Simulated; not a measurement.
# Filling a hard-walled sphere of radius 1.8 bohr*, with a point charge of +2 at the centre: electrons 19 to 26

Aim: add electrons one at a time to a hard-walled sphere of radius 1.8 bohr*, with a point charge of +2 at the centre, try the lowest free levels for each, keep the configuration of least energy, and see where shells close.

The numbers are computed with a radial solver (version 2): non-relativistic spin-polarised Kohn-Sham, LDA (Slater exchange, Perdew-Wang correlation), spherically averaged shells.

**1. The system**

| Quantity | Value |
| --- | --- |
| well | a hard-walled sphere of radius 1.8 bohr*, with a point charge of +2 at the centre |
| functional | LDA (Slater exchange, Perdew-Wang correlation) |
| levels | named by radial order: 1s, 1p, 1d, 2s, 1f and so on |
| units | effective atomic units, hartree* and bohr* |
| configuration carried in | 1s2 1p6 1d10 (N = 18, energy 152.116298) |

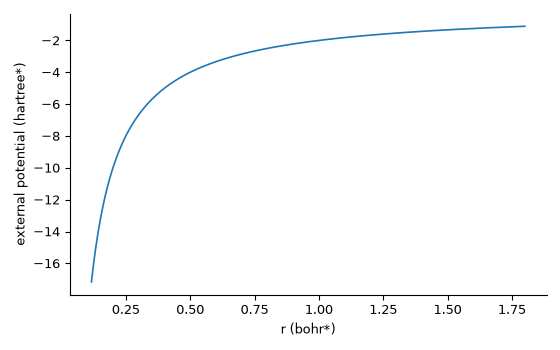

The external potential that the electrons feel; the hard wall stands at the right edge.

Each count now gets its runs.

**2. Electron number 19**

Trying: add 2s up. Settings of this run:

```ini
kind = hard wall
xc = PW
radius = 1.8  # bohr
z = 2  # e
electrons = 19
background = 0  # e
configuration = 1s2 1p6 1d10 2s(up 1, down 0)
```

Command:

```
$ python run_model.py task.json out
```

task.json names the series; the program runs every candidate in turn, and a move starts from the lowest state found so far. In the records, mag is the spin moment and err the last SCF error; their hartree and bohr are effective units.

The program writes no log. Results of the run, from its result record (rounded, main fields):

```text
status: converged
energy_total [hartree]: 168.774386
energy_kinetic [hartree]: 81.92176
energy_external [hartree]: -38.43752
energy_hartree [hartree]: 141.2202
energy_xc [hartree]: -15.93002
energy_background [hartree]: 0.0
orbitals [level, occupation, hartree, mean radius in bohr]:
  - ["1s up", 1, 13.696, 0.915806]
  - ["1p up", 3, 15.1868, 1.14494]
  - ["1d up", 5, 16.9139, 1.22649]
  - ["2s up", 1, 17.1056, 0.828286]
  - ["1s down", 1, 13.7729, 0.93706]
  - ["1p down", 3, 15.2081, 1.14646]
  - ["1d down", 5, 16.9302, 1.22656]
r2_mean [bohr^2]: 1.415233
mag [bohr magneton]: 1
err: 1.1e-09
```

Trying: add 1f up. Changed: configuration = 1s2 1p6 1d10 1f(up 1, down 0).

Result:

```text
status: converged
energy_total [hartree]: 170.822524
energy_kinetic [hartree]: 82.94991
energy_external [hartree]: -36.27573
energy_hartree [hartree]: 140.0271
energy_xc [hartree]: -15.87881
energy_background [hartree]: 0.0
orbitals [level, occupation, hartree, mean radius in bohr]:
  - ["1s up", 1, 13.5656, 0.893589]
  - ["1p up", 3, 15.122, 1.13917]
  - ["1d up", 5, 16.868, 1.22382]
  - ["1f up", 1, 19.0431, 1.27926]
  - ["1s down", 1, 13.5842, 0.890183]
  - ["1p down", 3, 15.1511, 1.13817]
  - ["1d down", 5, 16.9003, 1.22339]
r2_mean [bohr^2]: 1.439979
mag [bohr magneton]: 1
err: 5.3e-10
```

Trying: move 1d down to 2s down. Changed: configuration = 1s2 1p6 1d(up 5, down 4) 2s2.

Result:

```text
status: converged
energy_total [hartree]: 169.190748
energy_kinetic [hartree]: 83.14551
energy_external [hartree]: -40.59333
energy_hartree [hartree]: 142.592
energy_xc [hartree]: -15.95348
energy_background [hartree]: 0.0
orbitals [level, occupation, hartree, mean radius in bohr]:
  - ["1s up", 1, 13.8651, 0.960091]
  - ["1p up", 3, 15.2367, 1.15268]
  - ["1d up", 5, 16.9387, 1.22942]
  - ["2s up", 1, 17.4476, 0.807181]
  - ["1s down", 1, 13.8907, 0.957808]
  - ["1p down", 3, 15.2684, 1.15228]
  - ["1d down", 4, 16.9717, 1.22936]
  - ["2s down", 1, 17.4634, 0.808666]
r2_mean [bohr^2]: 1.39191
mag [bohr magneton]: 1
err: 2.1e-10
```

| candidate | configuration | above the lowest (hartree*) |
| --- | --- | --- |
| add 2s up | 1s2 1p6 1d10 2s(up 1, down 0) | lowest |
| add 1f up | 1s2 1p6 1d10 1f(up 1, down 0) | 2.05 |
| move 1d down to 2s down | 1s2 1p6 1d(up 5, down 4) 2s2 | 0.416 |

Lowest: 1s2 1p6 1d10 2s(up 1, down 0).

**3. Electron number 20**

Trying: add 2s down. Settings of this run:

```ini
kind = hard wall
xc = PW
radius = 1.8  # bohr
z = 2  # e
electrons = 20
background = 0  # e
configuration = 1s2 1p6 1d10 2s2
```

The program writes no log. Results of the run, from its result record (rounded, main fields):

```text
status: converged
energy_total [hartree]: 186.509312
energy_kinetic [hartree]: 88.65868
energy_external [hartree]: -42.15652
energy_hartree [hartree]: 157.0151
energy_xc [hartree]: -17.00793
energy_background [hartree]: 0.0
orbitals [level, occupation, hartree, mean radius in bohr]:
  - ["1s up", 1, 14.6264, 0.967593]
  - ["1p up", 3, 15.9769, 1.1569]
  - ["1d up", 5, 17.6655, 1.23243]
  - ["2s up", 1, 18.2006, 0.803466]
  - ["1s down", 1, 14.6264, 0.967593]
  - ["1p down", 3, 15.9769, 1.1569]
  - ["1d down", 5, 17.6655, 1.23243]
  - ["2s down", 1, 18.2006, 0.803466]
r2_mean [bohr^2]: 1.408144
mag [bohr magneton]: 0
err: 3.9e-10
alpha [bohr^3]: 1.774229
```

Trying: add 1f up. Changed: configuration = 1s2 1p6 1d10 2s(up 1, down 0) 1f(up 1, down 0).

Result:

```text
status: converged
energy_total [hartree]: 188.190089
energy_kinetic [hartree]: 89.77412
energy_external [hartree]: -39.92731
energy_hartree [hartree]: 155.3461
energy_xc [hartree]: -17.0028
energy_background [hartree]: 0.0
orbitals [level, occupation, hartree, mean radius in bohr]:
  - ["1s up", 1, 14.4182, 0.923723]
  - ["1p up", 3, 15.8848, 1.14907]
  - ["1d up", 5, 17.5986, 1.22931]
  - ["2s up", 1, 17.8167, 0.824016]
  - ["1f up", 1, 19.7529, 1.28282]
  - ["1s down", 1, 14.5144, 0.942154]
  - ["1p down", 3, 15.9341, 1.14975]
  - ["1d down", 5, 17.6458, 1.22901]
r2_mean [bohr^2]: 1.435571
mag [bohr magneton]: 2
err: 1e-09
```

Trying: add 1f down. Changed: configuration = 1s2 1p6 1d10 2s(up 1, down 0) 1f(up 0, down 1).

Result:

```text
status: converged
energy_total [hartree]: 188.205303
energy_kinetic [hartree]: 89.77696
energy_external [hartree]: -39.92118
energy_hartree [hartree]: 155.338
energy_xc [hartree]: -16.98852
energy_background [hartree]: 0.0
orbitals [level, occupation, hartree, mean radius in bohr]:
  - ["1s up", 1, 14.4368, 0.920516]
  - ["1p up", 3, 15.9126, 1.14816]
  - ["1d up", 5, 17.6294, 1.22892]
  - ["2s up", 1, 17.8308, 0.826285]
  - ["1s down", 1, 14.4929, 0.945032]
  - ["1p down", 3, 15.9046, 1.15061]
  - ["1d down", 5, 17.6134, 1.2294]
  - ["1f down", 1, 19.7673, 1.2827]
r2_mean [bohr^2]: 1.43572
mag [bohr magneton]: 0
err: 1.2e-09
```

| candidate | configuration | above the lowest (hartree*) |
| --- | --- | --- |
| add 2s down | 1s2 1p6 1d10 2s2 | lowest |
| add 1f up | 1s2 1p6 1d10 2s(up 1, down 0) 1f(up 1, down 0) | 1.68 |
| add 1f down | 1s2 1p6 1d10 2s(up 1, down 0) 1f(up 0, down 1) | 1.70 |

Kept: 1s2 1p6 1d10 2s2.

**4. Electron number 21**

Trying: add 1f up. Settings of this run:

```ini
kind = hard wall
xc = PW
radius = 1.8  # bohr
z = 2  # e
electrons = 21
background = 0  # e
configuration = 1s2 1p6 1d10 2s2 1f(up 1, down 0)
```

The program writes no log. Results of the run, from its result record (rounded, main fields):

```text
status: converged
energy_total [hartree]: 206.653641
energy_kinetic [hartree]: 96.5465
energy_external [hartree]: -43.65196
energy_hartree [hartree]: 171.8427
energy_xc [hartree]: -18.08359
energy_background [hartree]: 0.0
orbitals [level, occupation, hartree, mean radius in bohr]:
  - ["1s up", 1, 15.3438, 0.975403]
  - ["1p up", 3, 16.6728, 1.16089]
  - ["1d up", 5, 18.3489, 1.23519]
  - ["2s up", 1, 18.9156, 0.799381]
  - ["1f up", 1, 20.481, 1.28646]
  - ["1s down", 1, 15.3651, 0.972728]
  - ["1p down", 3, 16.7012, 1.1601]
  - ["1d down", 5, 18.3799, 1.23483]
  - ["2s down", 1, 18.9297, 0.801183]
r2_mean [bohr^2]: 1.427985
mag [bohr magneton]: 1
err: 2.3e-10
```

Trying: add 2p up. Changed: configuration = 1s2 1p6 1d10 2s2 2p(up 1, down 0).

Result:

```text
status: converged
energy_total [hartree]: 209.067631
energy_kinetic [hartree]: 98.22401
energy_external [hartree]: -44.44186
energy_hartree [hartree]: 173.367
energy_xc [hartree]: -18.08152
energy_background [hartree]: 0.0
orbitals [level, occupation, hartree, mean radius in bohr]:
  - ["1s up", 1, 15.4524, 0.993087]
  - ["1p up", 3, 16.7363, 1.16551]
  - ["1d up", 5, 18.3979, 1.23763]
  - ["2s up", 1, 19.097, 0.792006]
  - ["2p up", 1, 22.978, 0.929001]
  - ["1s down", 1, 15.4937, 0.999654]
  - ["1p down", 3, 16.7605, 1.16742]
  - ["1d down", 5, 18.4159, 1.23826]
  - ["2s down", 1, 19.159, 0.785943]
r2_mean [bohr^2]: 1.404829
mag [bohr magneton]: 1
err: 4.8e-10
```

| candidate | configuration | above the lowest (hartree*) |
| --- | --- | --- |
| add 1f up | 1s2 1p6 1d10 2s2 1f(up 1, down 0) | lowest |
| add 2p up | 1s2 1p6 1d10 2s2 2p(up 1, down 0) | 2.41 |

Lowest: 1s2 1p6 1d10 2s2 1f(up 1, down 0).

From the same record, its empty bound levels (hartree) and its density (bohr, e/bohr³):

```text
empty: [["2p up", 22.854], ["1g up", 23.049], ["2d up", 26.451], ["1f down", 20.513], ["2p down", 22.869], ["1g down", 23.082], ["2d down", 26.47]]
r: [0.0478, 0.1376, 0.2273, 0.3171, 0.4069, 0.4966, 0.5864, 0.6761, 0.7659, 0.8557, 0.9454, 1.035, 1.125, 1.215, 1.304, 1.394, 1.484, 1.574, 1.664, 1.753]
n: [7.277, 5.075, 3.548, 2.501, 1.804, 1.37, 1.136, 1.058, 1.096, 1.21, 1.358, 1.494, 1.57, 1.546, 1.4, 1.135, 0.7924, 0.4431, 0.1655, 0.01939]
```

**5. N = 22**

Trying: add 1f up. Settings of this run:

```ini
kind = hard wall
xc = PW
radius = 1.8  # bohr
z = 2  # e
electrons = 22
background = 0  # e
configuration = 1s2 1p6 1d10 2s2 1f(up 2, down 0)
```

The program writes no log. Results of the run, from its result record (rounded, main fields):

```text
status: converged
energy_total [hartree]: 227.471826
energy_kinetic [hartree]: 104.4602
energy_external [hartree]: -45.14492
energy_hartree [hartree]: 187.3504
energy_xc [hartree]: -19.19389
energy_background [hartree]: 0.0
orbitals [level, occupation, hartree, mean radius in bohr]:
  - ["1s up", 1, 16.0605, 0.982967]
  - ["1p up", 3, 17.3691, 1.16475]
  - ["1d up", 5, 19.0332, 1.23785]
  - ["2s up", 1, 19.6309, 0.795431]
  - ["1f up", 2, 21.1555, 1.28846]
  - ["1s down", 1, 16.1022, 0.977836]
  - ["1p down", 3, 17.4242, 1.16325]
  - ["1d down", 5, 19.0931, 1.23719]
  - ["2s down", 1, 19.6578, 0.798886]
r2_mean [bohr^2]: 1.446346
mag [bohr magneton]: 2
err: 3.4e-10
```

Trying: add 1f down. Changed: configuration = 1s2 1p6 1d10 2s2 1f(up 1, down 1).

Result:

```text
status: converged
energy_total [hartree]: 227.503016
energy_kinetic [hartree]: 104.4605
energy_external [hartree]: -45.14435
energy_hartree [hartree]: 187.3493
energy_xc [hartree]: -19.16246
energy_background [hartree]: 0.0
orbitals [level, occupation, hartree, mean radius in bohr]:
  - ["1s up", 1, 16.0807, 0.980494]
  - ["1p up", 3, 17.3957, 1.16404]
  - ["1d up", 5, 19.0621, 1.23754]
  - ["2s up", 1, 19.6437, 0.797092]
  - ["1f up", 1, 21.1856, 1.28832]
  - ["1s down", 1, 16.0807, 0.980494]
  - ["1p down", 3, 17.3957, 1.16404]
  - ["1d down", 5, 19.0621, 1.23754]
  - ["2s down", 1, 19.6437, 0.797092]
  - ["1f down", 1, 21.1856, 1.28832]
r2_mean [bohr^2]: 1.446363
mag [bohr magneton]: 0
err: 1.4e-10
```

Trying: add 2p up. Changed: configuration = 1s2 1p6 1d10 2s2 1f(up 1, down 0) 2p(up 1, down 0).

Result:

```text
status: converged
energy_total [hartree]: 229.925079
energy_kinetic [hartree]: 106.1397
energy_external [hartree]: -45.93576
energy_hartree [hartree]: 188.8956
energy_xc [hartree]: -19.17439
energy_background [hartree]: 0.0
orbitals [level, occupation, hartree, mean radius in bohr]:
  - ["1s up", 1, 16.1672, 1.00065]
  - ["1p up", 3, 17.4314, 1.16937]
  - ["1d up", 5, 19.081, 1.24029]
  - ["2s up", 1, 19.8136, 0.788075]
  - ["1f up", 1, 21.1942, 1.28999]
  - ["2p up", 1, 23.6915, 0.928098]
  - ["1s down", 1, 16.2296, 1.00476]
  - ["1p down", 3, 17.4831, 1.17054]
  - ["1d down", 5, 19.129, 1.24061]
  - ["2s down", 1, 19.8888, 0.783651]
r2_mean [bohr^2]: 1.424075
mag [bohr magneton]: 2
err: 4.1e-10
```

Trying: move 1f up to 1f down: the same state as a run above.

| candidate | configuration | above the lowest (hartree*) |
| --- | --- | --- |
| add 1f up | 1s2 1p6 1d10 2s2 1f(up 2, down 0) | lowest |
| add 1f down | 1s2 1p6 1d10 2s2 1f(up 1, down 1) | 0.0312 |
| add 2p up | 1s2 1p6 1d10 2s2 1f(up 1, down 0) 2p(up 1, down 0) | 2.45 |
| move 1f up to 1f down | 1s2 1p6 1d10 2s2 1f(up 1, down 1) | 0.0312 |

The series goes on from 1s2 1p6 1d10 2s2 1f(up 2, down 0).

**6. N = 23**

Trying: add 1f up. Settings of this run:

```ini
kind = hard wall
xc = PW
radius = 1.8  # bohr
z = 2  # e
electrons = 23
background = 0  # e
configuration = 1s2 1p6 1d10 2s2 1f(up 3, down 0)
```

The program writes no log. Results of the run, from its result record (rounded, main fields):

```text
status: converged
energy_total [hartree]: 248.964952
energy_kinetic [hartree]: 112.4004
energy_external [hartree]: -46.63534
energy_hartree [hartree]: 203.5365
energy_xc [hartree]: -20.33658
energy_background [hartree]: 0.0
orbitals [level, occupation, hartree, mean radius in bohr]:
  - ["1s up", 1, 16.7764, 0.990315]
  - ["1p up", 3, 18.0655, 1.16849]
  - ["1d up", 5, 19.7181, 1.24045]
  - ["2s up", 1, 20.3464, 0.791599]
  - ["1f up", 3, 21.8309, 1.2904]
  - ["1s down", 1, 16.8377, 0.982912]
  - ["1p down", 3, 18.1459, 1.16636]
  - ["1d down", 5, 19.8052, 1.23951]
  - ["2s down", 1, 20.385, 0.796579]
r2_mean [bohr^2]: 1.463417
mag [bohr magneton]: 3
err: 4.7e-10
```

Trying: add 1f down. Changed: configuration = 1s2 1p6 1d10 2s2 1f(up 2, down 1).

Result:

```text
status: converged
energy_total [hartree]: 249.025308
energy_kinetic [hartree]: 112.401
energy_external [hartree]: -46.63431
energy_hartree [hartree]: 203.5345
energy_xc [hartree]: -20.2758
energy_background [hartree]: 0.0
orbitals [level, occupation, hartree, mean radius in bohr]:
  - ["1s up", 1, 16.7957, 0.988012]
  - ["1p up", 3, 18.0907, 1.16784]
  - ["1d up", 5, 19.7453, 1.24017]
  - ["2s up", 1, 20.3582, 0.793139]
  - ["1f up", 2, 21.8591, 1.29028]
  - ["1s down", 1, 16.816, 0.985557]
  - ["1p down", 3, 18.1174, 1.16714]
  - ["1d down", 5, 19.7742, 1.23986]
  - ["2s down", 1, 20.371, 0.794791]
  - ["1f down", 1, 21.8893, 1.29014]
r2_mean [bohr^2]: 1.463445
mag [bohr magneton]: 1
err: 2.2e-10
```

Trying: add 2p up. Changed: configuration = 1s2 1p6 1d10 2s2 1f(up 2, down 0) 2p(up 1, down 0).

Result:

```text
status: converged
energy_total [hartree]: 251.456447
energy_kinetic [hartree]: 114.0818
energy_external [hartree]: -47.42708
energy_hartree [hartree]: 205.1024
energy_xc [hartree]: -20.30067
energy_background [hartree]: 0.0
orbitals [level, occupation, hartree, mean radius in bohr]:
  - ["1s up", 1, 16.8814, 1.00798]
  - ["1p up", 3, 18.1267, 1.17311]
  - ["1d up", 5, 19.7649, 1.24288]
  - ["2s up", 1, 20.5303, 0.784285]
  - ["1f up", 2, 21.8687, 1.29193]
  - ["2p up", 1, 24.405, 0.927241]
  - ["1s down", 1, 16.9639, 1.00982]
  - ["1p down", 3, 18.2044, 1.17361]
  - ["1d down", 5, 19.841, 1.24291]
  - ["2s down", 1, 20.6176, 0.781362]
r2_mean [bohr^2]: 1.441957
mag [bohr magneton]: 3
err: 3.6e-10
```

Trying: move 1f up to 1f down: the same state as a run above.

| candidate | configuration | above the lowest (hartree*) |
| --- | --- | --- |
| add 1f up | 1s2 1p6 1d10 2s2 1f(up 3, down 0) | lowest |
| add 1f down | 1s2 1p6 1d10 2s2 1f(up 2, down 1) | 0.0604 |
| add 2p up | 1s2 1p6 1d10 2s2 1f(up 2, down 0) 2p(up 1, down 0) | 2.49 |
| move 1f up to 1f down | 1s2 1p6 1d10 2s2 1f(up 2, down 1) | 0.0604 |

Kept: 1s2 1p6 1d10 2s2 1f(up 3, down 0).

**7. Electron number 24**

Trying: add 1f up. Settings of this run:

```ini
kind = hard wall
xc = PW
radius = 1.8  # bohr
z = 2  # e
electrons = 24
background = 0  # e
configuration = 1s2 1p6 1d10 2s2 1f(up 4, down 0)
```

The program writes no log. Results of the run, from its result record (rounded, main fields):

```text
status: converged
energy_total [hartree]: 271.133797
energy_kinetic [hartree]: 120.3674
energy_external [hartree]: -48.1232
energy_hartree [hartree]: 220.3993
energy_xc [hartree]: -21.50978
energy_background [hartree]: 0.0
orbitals [level, occupation, hartree, mean radius in bohr]:
  - ["1s up", 1, 17.4915, 0.997468]
  - ["1p up", 3, 18.7619, 1.17212]
  - ["1d up", 5, 20.4034, 1.24297]
  - ["2s up", 1, 21.0619, 0.787875]
  - ["1f up", 4, 22.5069, 1.29231]
  - ["1s down", 1, 17.5716, 0.987956]
  - ["1p down", 3, 18.8662, 1.16942]
  - ["1d down", 5, 20.5162, 1.24179]
  - ["2s down", 1, 21.1113, 0.794264]
r2_mean [bohr^2]: 1.479354
mag [bohr magneton]: 4
err: 6.1e-10
```

Trying: add 1f down. Changed: configuration = 1s2 1p6 1d10 2s2 1f(up 3, down 1).

Result:

```text
status: converged
energy_total [hartree]: 271.221608
energy_kinetic [hartree]: 120.3682
energy_external [hartree]: -48.1218
energy_hartree [hartree]: 220.3966
energy_xc [hartree]: -21.42137
energy_background [hartree]: 0.0
orbitals [level, occupation, hartree, mean radius in bohr]:
  - ["1s up", 1, 17.5099, 0.995312]
  - ["1p up", 3, 18.7857, 1.17153]
  - ["1d up", 5, 20.4291, 1.24272]
  - ["2s up", 1, 21.0727, 0.789309]
  - ["1f up", 3, 22.5336, 1.2922]
  - ["1s down", 1, 17.5498, 0.990589]
  - ["1p down", 3, 18.8377, 1.17019]
  - ["1d down", 5, 20.4852, 1.24214]
  - ["2s down", 1, 21.0973, 0.792482]
  - ["1f down", 1, 22.592, 1.29194]
r2_mean [bohr^2]: 1.479391
mag [bohr magneton]: 2
err: 3.3e-10
```

Trying: add 2p up. Changed: configuration = 1s2 1p6 1d10 2s2 1f(up 3, down 0) 2p(up 1, down 0).

Result:

```text
status: converged
energy_total [hartree]: 273.662651
energy_kinetic [hartree]: 122.0509
energy_external [hartree]: -48.91581
energy_hartree [hartree]: 221.9859
energy_xc [hartree]: -21.4583
energy_background [hartree]: 0.0
orbitals [level, occupation, hartree, mean radius in bohr]:
  - ["1s up", 1, 17.5947, 1.01509]
  - ["1p up", 3, 18.8221, 1.17673]
  - ["1d up", 5, 20.4493, 1.2454]
  - ["2s up", 1, 21.247, 0.780622]
  - ["1f up", 3, 22.5439, 1.29383]
  - ["2p up", 1, 25.1183, 0.926426]
  - ["1s down", 1, 17.6967, 1.01484]
  - ["1p down", 3, 18.9244, 1.17664]
  - ["1d down", 5, 20.5519, 1.24518]
  - ["2s down", 1, 21.3454, 0.779077]
r2_mean [bohr^2]: 1.458643
mag [bohr magneton]: 4
err: 3.3e-10
```

Trying: move 1f up to 1f down: the same state as a run above.

| candidate | configuration | above the lowest (hartree*) |
| --- | --- | --- |
| add 1f up | 1s2 1p6 1d10 2s2 1f(up 4, down 0) | lowest |
| add 1f down | 1s2 1p6 1d10 2s2 1f(up 3, down 1) | 0.0878 |
| add 2p up | 1s2 1p6 1d10 2s2 1f(up 3, down 0) 2p(up 1, down 0) | 2.53 |
| move 1f up to 1f down | 1s2 1p6 1d10 2s2 1f(up 3, down 1) | 0.0878 |

Lowest: 1s2 1p6 1d10 2s2 1f(up 4, down 0).

From the same record, its empty bound levels (hartree) and its density (bohr, e/bohr³):

```text
empty: [["2p up", 24.992], ["1g up", 25.05], ["2d up", 28.573], ["1f down", 22.624], ["2p down", 25.049], ["1g down", 25.17], ["2d down", 28.641]]
r: [0.04865, 0.1384, 0.2281, 0.3178, 0.4075, 0.4973, 0.587, 0.6767, 0.7664, 0.8561, 0.9459, 1.036, 1.125, 1.215, 1.305, 1.394, 1.484, 1.574, 1.664, 1.753]
n: [7.157, 4.993, 3.49, 2.46, 1.773, 1.344, 1.117, 1.05, 1.107, 1.254, 1.448, 1.639, 1.771, 1.792, 1.663, 1.383, 0.9858, 0.5607, 0.212, 0.025]
```

(Continued in part 2 of 2.)
